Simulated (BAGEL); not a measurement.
# SiCNCl2F (SMILES N#C[Si](F)(Cl)Cl): RI-MP2/cc-pVDZ (density fitting with cc-pvqz-jkfit)

Aim: the energy change on altering one bond length of SiCNCl2F at RI-MP2/cc-pVDZ (density fitting with cc-pvqz-jkfit), from 2 runs. 

The calculation is run with BAGEL 1.2.2.

5 further runs of the same task are left out: 5 that didn't finish.

## 1. Starting point

The species is SiCNCl2F (6 atoms), meant as a singlet with charge 0. SMILES: `N#C[Si](F)(Cl)Cl`. The coordinates come from a PBE0-D4/def2-TZVP relaxation.

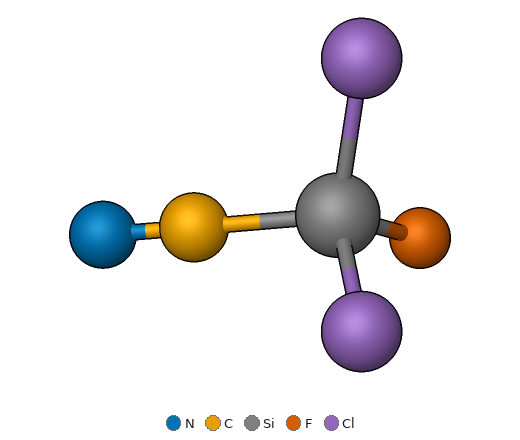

The structure, seen from a chosen angle (nitrogen blue, carbon amber, silicon grey, fluorine orange, chlorine purple).

## 2. The energy at RI-MP2/cc-pVDZ (density fitting with cc-pvqz-jkfit)

Input file input.json:

```json
{ "bagel" : [

{
  "title" : "molecule",
  "basis" : "cc-pvdz.json",
  "df_basis" : "cc-pvqz-jkfit",
  "angstrom" : true,
  "geometry" : [
    { "atom" : "N", "xyz" : [       1.752600,      -1.361000,       1.114200 ] },
    { "atom" : "C", "xyz" : [       0.923100,      -0.763300,       0.585900 ] },
    { "atom" : "Si", "xyz" : [      -0.381900,       0.210300,      -0.249400 ] },
    { "atom" : "F", "xyz" : [      -1.471500,      -0.801900,      -0.758800 ] },
    { "atom" : "Cl", "xyz" : [       0.422900,       1.177100,      -1.812500 ] },
    { "atom" : "Cl", "xyz" : [      -1.203100,       1.474700,       1.074300 ] }
  ]
},

{
  "title" : "hf"
},

{
  "title" : "mp2",
  "ncore" : 18
}

]}
```

The basis set cc-pVDZ is read from a file made from the Basis Set Exchange's data (not shown).

Started as:

```sh
$ BAGEL_NUM_THREADS=1 BAGEL input.json > input.out
```

The log of the run:

```text
* using 1 threads per process

  ===============================================================
  ===============================================================

  *** Geometry ***

  { "atom" : "N", "xyz" : [      3.311934,     -2.571917,      2.105533 ] },
  { "atom" : "C", "xyz" : [      1.744406,     -1.442428,      1.107191 ] },
  { "atom" : "Si", "xyz" : [     -0.721686,      0.397409,     -0.471298 ] },
  { "atom" : "F", "xyz" : [     -2.780732,     -1.515371,     -1.433924 ] },
  { "atom" : "Cl", "xyz" : [      0.799165,      2.224397,     -3.425129 ] },
  { "atom" : "Cl", "xyz" : [     -2.273530,      2.786779,      2.030133 ] },

  Number of auxiliary basis functions:      762

  Since a DF basis is specified, we compute 2- and 3-index integrals:
    o Being stored without compression. Storage requirement is 0.056 GB

  Number of basis functions:       96
  Number of electrons      :       70

    * METHOD: MOLECULE                             0.84

  *** RHF ***

  === Nuclear Repulsion ===
   414.6372201205

      * DIIS with orbital gradients will be used.

  === RHF iteration (cc-pvdz.json) ===
      0      -1399.65441613          0.01385802           0.24
      1      -1399.75020792          0.01253732           0.22
      2      -1399.86258483          0.00138329           0.22
      3      -1399.86466638          0.00070513           0.22
      4      -1399.86523058          0.00012834           0.26
      5      -1399.86525133          0.00003886           0.25
      6      -1399.86525417          0.00001330           0.27
      7      -1399.86525446          0.00000312           0.23
      8      -1399.86525447          0.00000159           0.26
      9      -1399.86525447          0.00000035           0.22
     10      -1399.86525447          0.00000020           0.30
     11      -1399.86525447          0.00000008           0.29
     12      -1399.86525447          0.00000004           0.33
     13      -1399.86525447          0.00000002           0.35
     14      -1399.86525447          0.00000001           0.31
     15      -1399.86525447          0.00000001           0.28
    * SCF iteration converged.

    * Permanent dipole moment:
           (    0.425316,    -0.635996,     0.304532) a.u.

    * METHOD: HF                                   4.65

  *** RHF ***

  === Nuclear Repulsion ===
   414.6372201205

      * DIIS with orbital gradients will be used.

  === RHF iteration (cc-pvdz.json) ===
      0      -1399.86525447          0.00000000           0.32
    * SCF iteration converged.

    * Permanent dipole moment:
           (    0.425316,    -0.635996,     0.304532) a.u.

  === DF-MP2 calculation ===

    * freezing 18 orbitals
    * 3-index integral transformation done
    * assembly done

      MP2 correlation energy:   -0.8137413496      0.13

      MP2 total energy:       -1400.6789958215

    * METHOD: MP2                                  0.80

  ===============================================================
```

It took 6.6 s on 1 thread of Intel Xeon Platinum 8488C (Sapphire Rapids), shared host; peak memory 0.22 GiB.

## 3. The distorted shape, same level

Input file input.json:

```json
{ "bagel" : [

{
  "title" : "molecule",
  "basis" : "cc-pvdz.json",
  "df_basis" : "cc-pvqz-jkfit",
  "angstrom" : "true",
  "geometry" : [
    { "atom" : "N", "xyz" : [       1.108776,      -2.134420,       2.364648 ] },
    { "atom" : "C", "xyz" : [       0.279276,      -1.536720,       1.836348 ] },
    { "atom" : "Si", "xyz" : [      -1.025724,      -0.563120,       1.001048 ] },
    { "atom" : "F", "xyz" : [      -2.115324,      -1.575320,       0.491648 ] },
    { "atom" : "Cl", "xyz" : [       0.422900,       1.177100,      -1.812500 ] },
    { "atom" : "Cl", "xyz" : [      -1.846924,       0.701280,       2.324748 ] }
  ]
},

{ "title" : "hf" },

{ "title" : "mp2", "ncore" : 18 }

]}
```

The basis set cc-pVDZ is read from a file made from the Basis Set Exchange's data (not shown).

Started as:

```sh
$ BAGEL_NUM_THREADS=1 BAGEL input.json > input.out
```

The log of the run:

```text
* using 1 threads per process

  ===============================================================
  ===============================================================

  *** Geometry ***

  { "atom" : "N", "xyz" : [      2.095283,     -4.033469,      4.468537 ] },
  { "atom" : "C", "xyz" : [      0.527755,     -2.903980,      3.470195 ] },
  { "atom" : "Si", "xyz" : [     -1.938337,     -1.064143,      1.891707 ] },
  { "atom" : "F", "xyz" : [     -3.997383,     -2.976923,      0.929080 ] },
  { "atom" : "Cl", "xyz" : [      0.799165,      2.224397,     -3.425129 ] },
  { "atom" : "Cl", "xyz" : [     -3.490181,      1.325227,      4.393137 ] },

  Number of auxiliary basis functions:      762

  Since a DF basis is specified, we compute 2- and 3-index integrals:
    o Being stored without compression. Storage requirement is 0.056 GB

  Number of basis functions:       96
  Number of electrons      :       70

    * METHOD: MOLECULE                             1.05

  *** RHF ***

  === Nuclear Repulsion ===
   354.7787169820

      * DIIS with orbital gradients will be used.

  === RHF iteration (cc-pvdz.json) ===
      0      -1399.35366244          0.01618633           0.25
      1      -1399.37242699          0.01865777           0.23
      2      -1399.66789080          0.00199384           0.24
      3      -1399.67312412          0.00085034           0.28
      4      -1399.67446590          0.00022107           0.23
      5      -1399.67456092          0.00007219           0.22
      6      -1399.67457190          0.00003242           0.25
      7      -1399.67457413          0.00001461           0.27
      8      -1399.67457461          0.00000794           0.24
      9      -1399.67457471          0.00000385           0.23
     10      -1399.67457474          0.00000231           0.22
     11      -1399.67457476          0.00000144           0.24
     12      -1399.67457476          0.00000088           0.23
     13      -1399.67457476          0.00000042           0.21
     14      -1399.67457477          0.00000026           0.22
     15      -1399.67457477          0.00000015           0.22
     16      -1399.67457477          0.00000008           0.21
     17      -1399.67457477          0.00000006           0.22
     18      -1399.67457477          0.00000004           0.24
     19      -1399.67457477          0.00000003           0.27
     20      -1399.67457477          0.00000001           0.29
     21      -1399.67457477          0.00000001           0.32
    * SCF iteration converged.

    * Permanent dipole moment:
           (    1.350696,     0.568884,    -1.910133) a.u.

    * METHOD: HF                                   5.80

  *** RHF ***

  === Nuclear Repulsion ===
   354.7787169820

      * DIIS with orbital gradients will be used.

  === RHF iteration (cc-pvdz.json) ===
      0      -1399.67457477          0.00000001           0.31
    * SCF iteration converged.

    * Permanent dipole moment:
           (    1.350695,     0.568883,    -1.910132) a.u.

  === DF-MP2 calculation ===

    * freezing 18 orbitals
    * 3-index integral transformation done
    * assembly done

      MP2 correlation energy:   -0.8362765615      0.10

      MP2 total energy:       -1400.5108513275

    * METHOD: MP2                                  0.71

  ===============================================================
```

It took 8.1 s on 1 thread of Intel Xeon Platinum 8488C (Sapphire Rapids), shared host; peak memory 0.22 GiB.

## 4. Summary of results

Level: RI-MP2/cc-pVDZ (density fitting with cc-pvqz-jkfit), 18 core orbitals frozen.

| quantity | value |
| --- | --- |
| first shape: total energy | -1400.67900 Eh |
| first shape: correlation energy (18 core orbitals frozen) | -813.7 mEh |
| distorted shape: total energy | -1400.51085 Eh |
| distorted shape: correlation energy (18 core orbitals frozen) | -836.3 mEh |
| energy change with the Si3–Cl5 bond stretched from 2.006 to 3.611 Å | 4.575 eV |

What this shows: One bond (distorted shape) is far stretched, which a spin-restricted single reference describes badly; perturbation theory on it can break down and give far too much correlation. With the Si3–Cl5 bond stretched from 2.006 to 3.611 Å the energy rises by 4.58 eV (106 kcal/mol). The first shape isn't relaxed at this level, so the change isn't measured from a minimum. A restricted reference can't describe the breaking bond well at this length.
